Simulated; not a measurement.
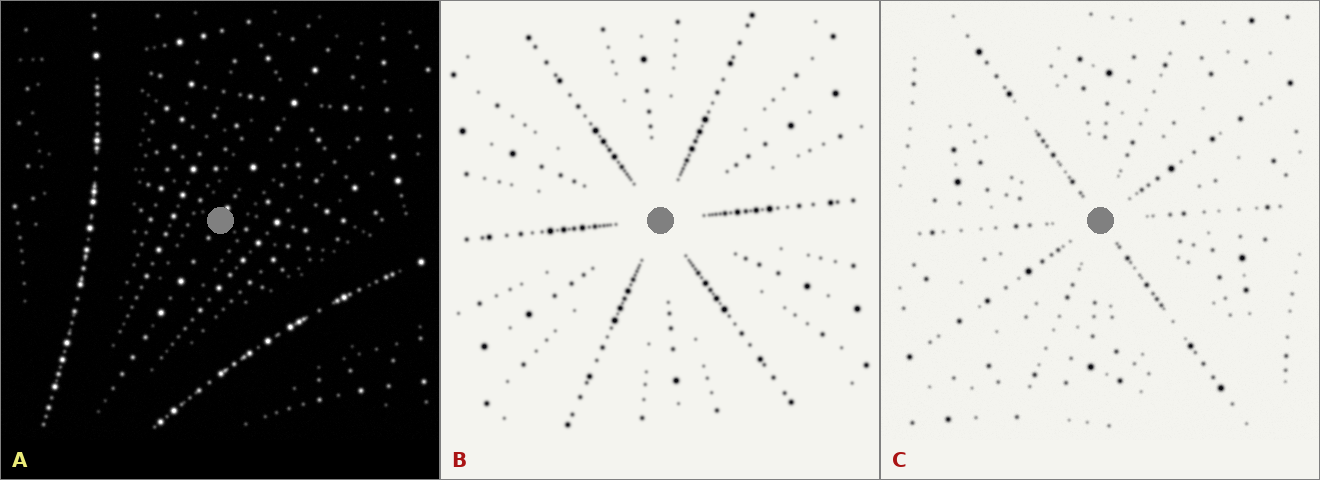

Simulated back-reflection Laue patterns (white X-rays, 0.45 to 2.2 Å, flat plate covering ±45° about the beam, kinematic intensities, seen from the source). Crystal: RaSe, space group P6_3mc (No. 186), a = 5.479 Å, c = 8.973 Å (hexagonal axes). Structure: the input geometry of an electronic-structure calculation (not necessarily at equilibrium); the starting structure was generated, so it need not be a known form of this composition.

> The directions [001], [101], [210] point towards the source, in some order. Which is which?

A: [101], symmetry m (one mirror line). B: [001], symmetry 6mm (a sixfold axis with mirror lines). C: [210], symmetry 2mm (a twofold axis with two mirror lines). The Laue class is 6/mmm.

Time and hardware: the PBE single point behind this (4 atoms in its input) took 11 s (wall time) on 2 threads (processor not recorded). The program was a development build.
